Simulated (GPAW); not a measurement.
# 1T-SiSe2 monolayer: simulated STM images

What would a tunnelling microscope show on 1T-SiSe2 monolayer?

Main program and level: GPAW 26.7.0; GPAW, PAW setups; layer in a repeated cell with vacuum, relaxation of atoms and in-plane cell, in the first sound run; inputs show where later runs differ.

### 1. Starting point

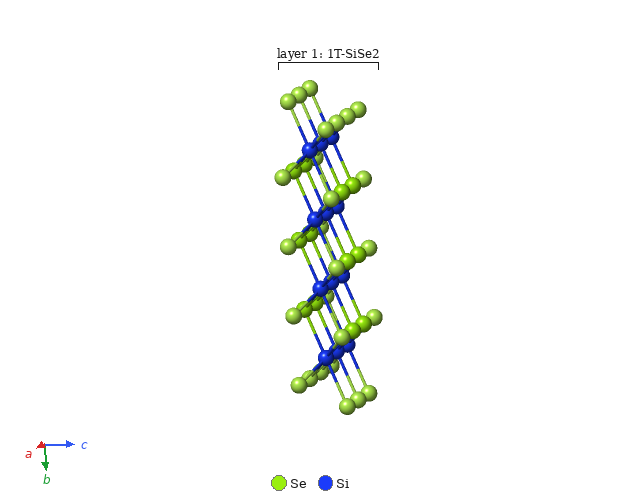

The cell as given, from the side, with the c axis across the page (selenium green, silicon blue). 2×3×1 cells are drawn. Some periodic images of atoms are drawn too.

The cell holds 3 atoms: 2 Se and 1 Si. Cell: a = 3.510 Å, b = 3.510 Å, c = 17.808 Å, α = 90.0°, β = 90.0°, γ = 120.0°. Vacuum lies along c.

### 2. Relaxation

Forces are removed first; all later runs use this geometry.

The input, run.py:

```python
import json
import numpy as np
from ase import Atoms
from ase.filters import FrechetCellFilter
from ase.optimize import BFGS
from gpaw import GPAW, PW

slab = Atoms(
    ['Se', 'Si', 'Se'],
    positions=[
        [1.75500, 1.01325, 8.00000],
        [0.00000, 0.00000, 8.90402],
        [-0.00000, 2.02650, 9.80805]],
    cell=[[3.51, 0.0, 0.0], [-1.755, 3.03975, 0.0], [0.0, 0.0, 17.808]],
    pbc=[True, True, True])

slab.calc = GPAW(mode=PW(600), xc='PBE', kpts={'size': (9, 9, 1), 'gamma': True},
                 occupations={'name': 'fermi-dirac', 'width': 0.05}, nbands='200%',
                 convergence={'density': 1e-05}, maxiter=200,
                 symmetry={'tolerance': 1e-3}, txt='slab.txt')
result = {}
# The in-plane cell is free; stress needs a cell that repeats along all three vectors
path = []
opt = BFGS(FrechetCellFilter(slab, mask=[1, 1, 0, 0, 0, 1]), maxstep=0.2)
opt.attach(lambda: path.append((slab.get_potential_energy(), slab.positions.tolist(), slab.get_forces().tolist())))
result['relaxed'] = bool(opt.run(fmax=0.02, steps=45))
result['path'] = path
result['cell'] = slab.cell.tolist()
print('in-plane lattice', slab.cell.cellpar().round(4)[[0, 1, 5]])
energy = slab.get_potential_energy()
fermi = slab.calc.get_fermi_level()
v = slab.calc.get_electrostatic_potential().mean((0, 1)) - fermi
n = slab.calc.get_pseudo_density().mean((0, 1))
L = slab.cell[2, 2]
z = np.arange(len(v)) * L / len(v)
low, high = slab.positions[:, 2].min(), slab.positions[:, 2].max()
below, above = np.interp([low - 5.8, high + 5.8], z, v)
slopes = [np.interp(x, z, np.gradient(v, z)) for x in (low - 5.8, high + 5.8)]
eps = np.array([[slab.calc.get_eigenvalues(k, s) for k in range(len(slab.calc.get_ibz_k_points()))]
                for s in range(slab.calc.get_number_of_spins())]) - fermi
top, bottom = eps[eps < 0].max(), eps[eps > 0].min()
dipole = slab.get_dipole_moment()[2]
print(f'energy {energy:.4f} eV, Fermi level {fermi:.4f} eV, dipole {dipole:.5f} e A')
print(f'potential 5.8 A off the faces, from the Fermi level: lower {below:.4f} eV, upper {above:.4f} eV')
print(f'slope of the potential there: lower {slopes[0]:.5f}, upper {slopes[1]:.5f} eV/A')
print(f'nearest levels on the mesh: {top:.4f} and {bottom:.4f} eV')
print('magnetic moment', round(slab.get_magnetic_moment(), 3))
result.update(energy=energy, fermi=fermi, dipole=dipole, below=below, above=above, slopes=slopes, edges=[top, bottom],
              z=z.tolist(), v=v.tolist(), n=n.tolist(), positions=slab.positions.tolist(),
              forces=slab.get_forces(apply_constraint=False).tolist(), moments=slab.get_magnetic_moments().tolist())
json.dump(result, open('result.json', 'w'))
```

Run with:

```
OMP_NUM_THREADS=1 OPENBLAS_NUM_THREADS=1 python run.py
```

Log:

```text
Step          Energy          fmax
BFGS:    0       -9.543360        7.030542
BFGS:    1      -11.377030        4.562412
BFGS:    2      -12.663912        2.014625
BFGS:    3      -12.913498        1.033840
BFGS:    4      -13.012991        1.247538
BFGS:    5      -13.104828        1.327136
BFGS:    6      -13.219361        1.057184
BFGS:    7      -13.320667        0.590450
BFGS:    8      -13.365399        0.057049
BFGS:    9      -13.366033        0.000859
in-plane lattice [  3.5107   3.5107 120.    ]
energy -13.3658 eV, Fermi level -1.5410 eV, dipole 0.00057 e A
potential 5.8 A off the faces, from the Fermi level: lower 5.3873 eV, upper 5.3858 eV
slope of the potential there: lower 0.00042, upper 0.00044 eV/A
nearest levels on the mesh: -0.2863 and 0.2793 eV
magnetic moment 0.0
```

Run time: 3.4 min. Hardware: 1 thread of Arm Neoverse V2, shared host; peak memory 0.31 GiB.

This step gave:

```
dipole along the normal                    : 5.74e-4 e·Å
levels nearest the Fermi level on the mesh : -0.2863, 0.2793 eV from the Fermi level
```

Table of electrostatic potential energy of an electron (without an applied field's), less the Fermi level, planar mean by z:

```
z (Å)  electrostatic potential energy of an electron (without an applied field's), less the Fermi level, planar mean (eV)
    0                                                                                                                5.39
    2                                                                                                                5.39
    4                                                                                                                5.39
    6                                                                                                                4.76
    8                                                                                                               -7.05
   10                                                                                                               -11.2
   12                                                                                                                5.03
   14                                                                                                                5.38
   16                                                                                                                5.39
```

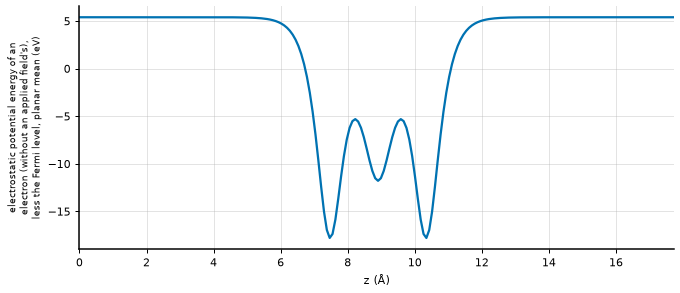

Electrostatic potential energy of an electron (without an applied field's), less the Fermi level, planar mean, plotted against z.

The pseudo valence density, planar mean oscillates, so the rows of the table below give means over windows of 0.85 Å about each position, cut where the curve ends. Its maxima inside the range that stand out by 2 % of the span (Å: e/Å³): 7.12: 0.339, 7.97: 0.427, 9.84: 0.427, 10.68: 0.339. Its minima: 7.46: 0.196, 8.99: 0.209, 10.35: 0.196.

The pseudo valence density, planar mean by z; means over each step:

```
z (Å)  pseudo valence density, planar mean (e/Å³)
 2.97                                      5.3e-6
 3.82                                      6.5e-5
 4.67                                      7.9e-4
 5.52                                     0.00997
 6.37                                       0.110
 7.22                                       0.278
 8.07                                       0.370
 8.92                                       0.241
 9.77                                       0.370
10.62                                       0.275
11.47                                      0.0994
12.32                                     0.00883
13.17                                      7.0e-4
14.02                                      5.8e-5
14.87                                      4.8e-6
```

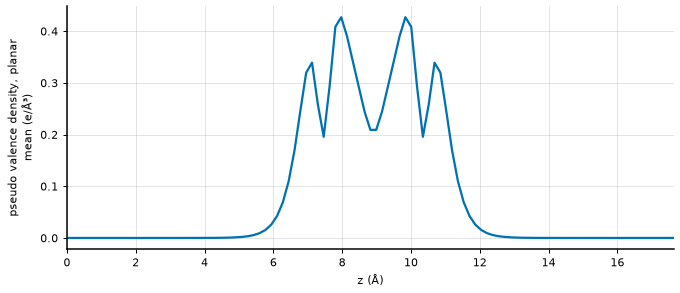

Pseudo valence density, planar mean, plotted against z.

The relaxation lowered the energy of the cell by 3.82 eV (energies extrapolated to zero smearing; the optimiser's log prints free energies). The largest force left on a free atom is 8.6e-4 eV/Å.

### 3. Plane waves, PBE

The work function is the vacuum plateau of the electrostatic potential less the Fermi level; a dipole layer lets the two faces have plateaus of their own.

This step: GPAW, PAW setups; slab in vacuum (GPAW 26.7.0).

The cell differs from the one that the last finished run ended in (c 17.808 → 18.877 Å).

The input, run.py:

```python
import json
import numpy as np
from ase import Atoms
from ase.dft.stm import STM
from gpaw import GPAW, PW

slab = Atoms(
    ['Se', 'Si', 'Se'],
    positions=[
        [1.75537, 1.01346, 8.00000],
        [0.00000, -0.00000, 9.43834],
        [0.00000, 2.02693, 10.87669]],
    cell=[[3.51074, 0.0, 0.0], [-1.75537, 3.04039, 0.0], [0.0, 0.0, 18.8767]],
    pbc=[True, True, False])

slab.calc = GPAW(mode=PW(400), xc='PBE', kpts={'size': (9, 9, 1), 'gamma': True},
                 occupations={'name': 'fermi-dirac', 'width': 0.05}, nbands='200%',
                 convergence={'density': 1e-05}, maxiter=200,
                 poissonsolver={'dipolelayer': 'xy'},
                 symmetry={'tolerance': 1e-3}, txt='slab.txt')
result = {}
energy = slab.get_potential_energy()
fermi = slab.calc.get_fermi_level()
v = slab.calc.get_electrostatic_potential().mean((0, 1)) - fermi
n = slab.calc.get_pseudo_density().mean((0, 1))
L = slab.cell[2, 2]
z = np.arange(len(v)) * L / len(v)
low, high = slab.positions[:, 2].min(), slab.positions[:, 2].max()
below, above = np.interp([low - 5.8, high + 5.8], z, v)
slopes = [np.interp(x, z, np.gradient(v, z)) for x in (low - 5.8, high + 5.8)]
eps = np.array([[slab.calc.get_eigenvalues(k, s) for k in range(len(slab.calc.get_ibz_k_points()))]
                for s in range(slab.calc.get_number_of_spins())]) - fermi
top, bottom = eps[eps < 0].max(), eps[eps > 0].min()
dipole = slab.get_dipole_moment()[2]
print(f'energy {energy:.4f} eV, Fermi level {fermi:.4f} eV, dipole {dipole:.5f} e A')
print(f'potential 5.8 A off the faces, from the Fermi level: lower {below:.4f} eV, upper {above:.4f} eV')
print(f'slope of the potential there: lower {slopes[0]:.5f}, upper {slopes[1]:.5f} eV/A')
print(f'nearest levels on the mesh: {top:.4f} and {bottom:.4f} eV')
print('magnetic moment', round(slab.get_magnetic_moment(), 3))
result.update(energy=energy, fermi=fermi, dipole=dipole, below=below, above=above, slopes=slopes, edges=[top, bottom],
              z=z.tolist(), v=v.tolist(), n=n.tolist(), positions=slab.positions.tolist(),
              forces=slab.get_forces(apply_constraint=False).tolist(), moments=slab.get_magnetic_moments().tolist())

# Images need the states of the whole zone, up to time reversal
slab.calc = slab.calc.fixed_density(symmetry={'point_group': False}, txt='states.txt', nbands='290%',
                                    convergence={'bands': 'CBM+1.8'})
stm = STM(slab)
result['stm'] = []
for bias in [-2.0, -1.0, 1.5]:
    height = high + 3.5
    current = stm.get_averaged_current(bias, height)
    x, y, h = stm.scan(bias, current)
    i, f = divmod(height / L * stm.ldos.shape[2], 1)
    I = abs((1 - f) * stm.ldos[:, :, int(i)] + f * stm.ldos[:, :, int(i) + 1])
    print(f'bias {bias} V: mean current at 3.5 A {current:.4e}, corrugation {np.ptp(h):.4f} A')
    result['stm'].append(dict(bias=bias, current=current, h=(h - high).tolist(), I=I.tolist()))
json.dump(result, open('result.json', 'w'))
```

Log:

```text
energy -13.3461 eV, Fermi level -1.7594 eV, dipole 0.00001 e A
potential 5.8 A off the faces, from the Fermi level: lower 5.3865 eV, upper 5.3884 eV
slope of the potential there: lower -0.00002, upper 0.00002 eV/A
nearest levels on the mesh: -0.2866 and 0.2797 eV
magnetic moment 0.0
bias -2.0 V: mean current at 3.5 A 3.0517e-05, corrugation 0.2995 A
bias -1.0 V: mean current at 3.5 A 6.5269e-06, corrugation 0.2937 A
bias 1.5 V: mean current at 3.5 A 3.6362e-06, corrugation 0.4465 A
```

Wall time 50 s (1 thread); peak memory 0.29 GiB.

Numbers from this step:

| Item | Value |
| --- | --- |
| dipole along the normal | 9.52e-6 e·Å |
| levels nearest the Fermi level on the mesh | -0.2866, 0.2797 eV from the Fermi level |
| upper work function | 5.388 eV |
| lower work function | 5.386 eV |
| corrugation -2 | 0.2995 Å |
| corrugation -1 | 0.2937 Å |
| corrugation 1.5 | 0.4465 Å |
| upper ionisation energy | 5.675 eV |

The electrostatic potential energy of an electron (without an applied field's), less the Fermi level, planar mean by z:

```
z (Å)  electrostatic potential energy of an electron (without an applied field's), less the Fermi level, planar mean (eV)
    0                                                                                                                5.39
    1                                                                                                                5.39
    2                                                                                                                5.39
    3                                                                                                                5.39
    4                                                                                                                5.39
    5                                                                                                                5.38
    6                                                                                                                5.26
    7                                                                                                                2.86
    8                                                                                                               -17.6
    9                                                                                                               -7.05
   10                                                                                                               -5.84
   11                                                                                                               -16.2
   12                                                                                                                3.63
   13                                                                                                                5.30
   14                                                                                                                5.38
   15                                                                                                                5.39
   16                                                                                                                5.39
   17                                                                                                                5.39
   18                                                                                                                5.39
```

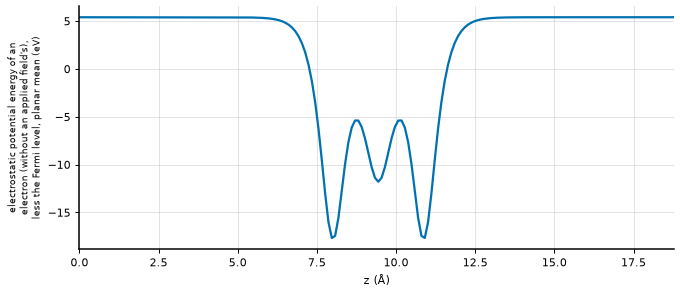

Electrostatic potential energy of an electron (without an applied field's), less the Fermi level, planar mean against z.

The pseudo valence density, planar mean oscillates, so the rows of the table below give means over windows of 0.84 Å about each position, cut where the curve ends. Its maxima inside the range that stand out by 2 % of the span (Å: e/Å³): 7.55: 0.337, 8.39: 0.424, 10.49: 0.424, 11.33: 0.337. Its minima: 7.97: 0.195, 9.44: 0.204, 10.91: 0.195.

The pseudo valence density, planar mean by z; means over each step:

```
z (Å)  pseudo valence density, planar mean (e/Å³)
 3.78                                      1.2e-5
 4.62                                      1.4e-4
 5.46                                     0.00167
 6.30                                      0.0205
 7.14                                       0.180
 7.98                                       0.296
 8.82                                       0.343
 9.66                                       0.258
10.50                                       0.351
11.34                                       0.266
12.18                                      0.0637
13.02                                     0.00546
13.86                                      4.5e-4
14.70                                      3.8e-5
```

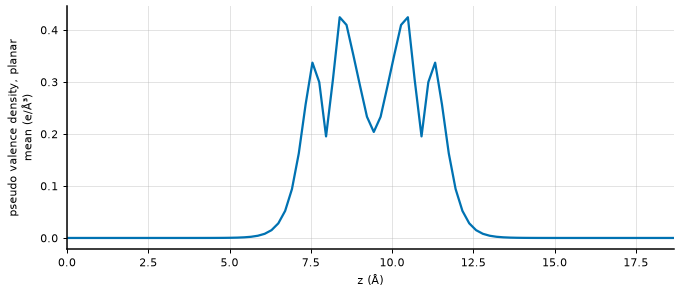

Pseudo valence density, planar mean against z.

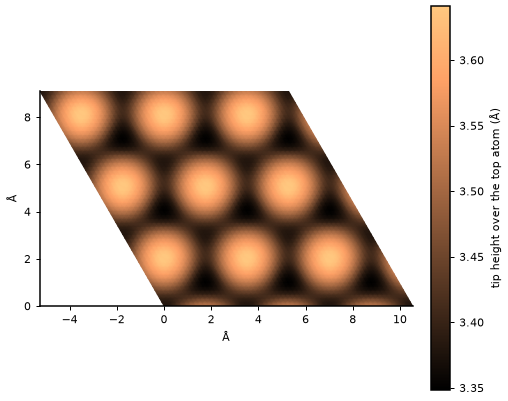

Tip height over the top atom over a1 and a2. Sample bias -2 V, constant current at the mean current 3.5 Å over the top atom. The cell is repeated, with its origin at the lower left corner.

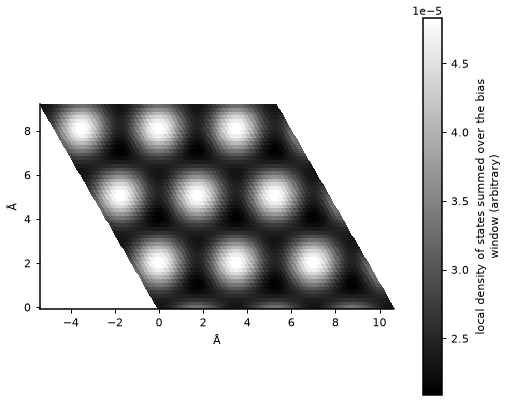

Local density of states summed over the bias window over a1 and a2. Sample bias -2 V, constant height 3.5 Å over the top atom. The cell is repeated, with its origin at the lower left corner.

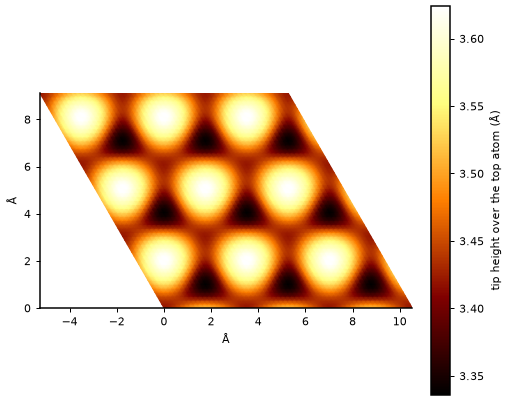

Tip height over the top atom over a1 and a2. Sample bias -1 V, constant current at the mean current 3.5 Å over the top atom. The cell is repeated, with its origin at the lower left corner.

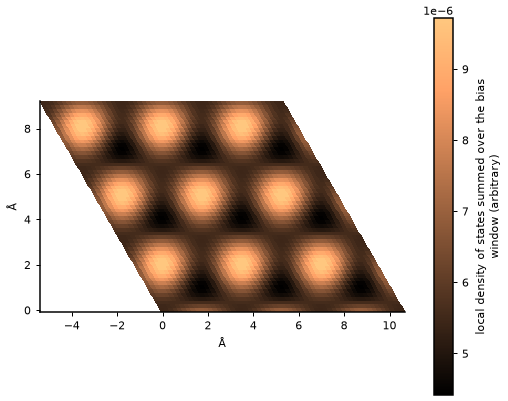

Local density of states summed over the bias window over a1 and a2. Sample bias -1 V, constant height 3.5 Å over the top atom. The cell is repeated, with its origin at the lower left corner.

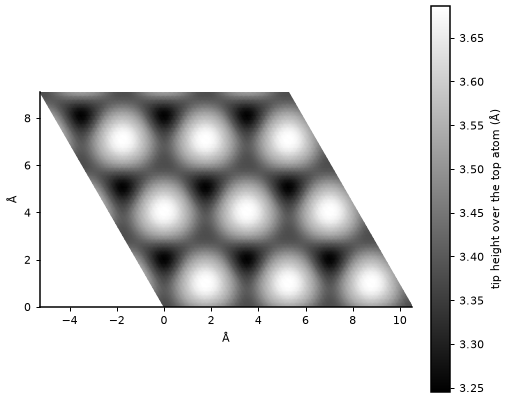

Tip height over the top atom over a1 and a2. Sample bias 1.5 V, constant current at the mean current 3.5 Å over the top atom. The cell is repeated, with its origin at the lower left corner.

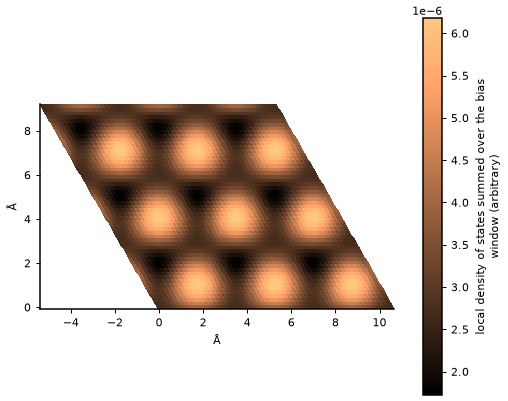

Local density of states summed over the bias window over a1 and a2. Sample bias 1.5 V, constant height 3.5 Å over the top atom. The cell is repeated, with its origin at the lower left corner.

The layer is gapped, so the Fermi level lies somewhere inside the gap, set by smearing and numerics, and these work functions are no property of the material; the band edges below the vacuum level are. The potential is flat to 2.2e-5 eV/Å where it is read, so the vacuum is wide enough.

### 4. A changed run

One more run, with changed settings.

Changes to run.py since step 3:

```diff
@@ -3,3 +3,2 @@
 from ase import Atoms
-from ase.dft.stm import STM
 from gpaw import GPAW, PW
@@ -16,4 +15,4 @@
 slab.calc = GPAW(mode=PW(400), xc='PBE', kpts={'size': (9, 9, 1), 'gamma': True},
-                 occupations={'name': 'fermi-dirac', 'width': 0.05}, nbands='200%',
-                 convergence={'density': 1e-05}, maxiter=200,
+                 occupations={'name': 'fermi-dirac', 'width': 1.0}, nbands='200%',
+                 convergence={'density': 1e-05}, maxiter=75,
                  poissonsolver={'dipolelayer': 'xy'},
@@ -42,16 +41,2 @@
               forces=slab.get_forces(apply_constraint=False).tolist(), moments=slab.get_magnetic_moments().tolist())
-
-# Images need the states of the whole zone, up to time reversal
-slab.calc = slab.calc.fixed_density(symmetry={'point_group': False}, txt='states.txt', nbands='290%',
-                                    convergence={'bands': 'CBM+1.8'})
-stm = STM(slab)
-result['stm'] = []
-for bias in [-2.0, -1.0, 1.5]:
-    height = high + 3.5
-    current = stm.get_averaged_current(bias, height)
-    x, y, h = stm.scan(bias, current)
-    i, f = divmod(height / L * stm.ldos.shape[2], 1)
-    I = abs((1 - f) * stm.ldos[:, :, int(i)] + f * stm.ldos[:, :, int(i) + 1])
-    print(f'bias {bias} V: mean current at 3.5 A {current:.4e}, corrugation {np.ptp(h):.4f} A')
-    result['stm'].append(dict(bias=bias, current=current, h=(h - high).tolist(), I=I.tolist()))
 json.dump(result, open('result.json', 'w'))
```

Log:

```text
energy -12.9923 eV, Fermi level -1.3504 eV, dipole 0.00001 e A
potential 5.8 A off the faces, from the Fermi level: lower 5.1598 eV, upper 5.1618 eV
slope of the potential there: lower -0.03459, upper 0.03459 eV/A
nearest levels on the mesh: -0.3350 and 0.2780 eV
magnetic moment 0.0
```

It took 18 s on 1 thread; peak memory 0.18 GiB.

The run finished. A setting was moved off its sound value on purpose, so it serves as a test and not as the result.

The fault put into the input: a smearing of electronvolts (width = 1.0).

### 5. Outcome

| Quantity | Value |
| --- | --- |
| work function, both faces (Fermi level placed in the gap by the smearing) | 5.39 eV |
| ionisation energy from the upper face (highest filled level on the mesh) | 5.68 eV |
| electron affinity from the upper face (lowest empty Kohn-Sham level on the mesh) | 5.11 eV |
| dipole along the normal | 9.5e-6 e Å, near the numerical noise |
| corrugation at -2 V | 0.299 Å |
| corrugation at -1 V | 0.294 Å |
| corrugation at 1.5 V | 0.446 Å |

What this shows: The corrugation at constant current is largest at 1.5 V, where the tip height varies by 0.45 Å over the cell. Negative sample bias images filled states, positive bias empty ones. The levels nearest the Fermi level on the mesh lie 0.566 eV apart, so the slab is gapped there: the smearing puts the Fermi level inside the gap, and from either face the ionisation energy is the work function plus 0.29 eV. Both are Kohn-Sham levels on the mesh, and semilocal gaps are too small, so the affinity tends to come out too large and the ionisation energy too small. The images are of Tersoff-Hamann type: an s-wave tip, no tip-sample forces, heights closer than in a microscope. Biases count from a Fermi level whose place in the gap is arbitrary, so only their reach past the band edges has a meaning. The layer's cell and atoms come from the relaxation; spin-orbit coupling and temperature are left out.

[Logs are printed without paths, hosts, clocks, repeated set-up lines and the standing remarks that a program may print on its own settings, such as how far it seeks lower states.]

[Hosts, paths, dates, database ids (printed as entryN), source tags and the programs' standing remarks are cut or masked in the printed files.]
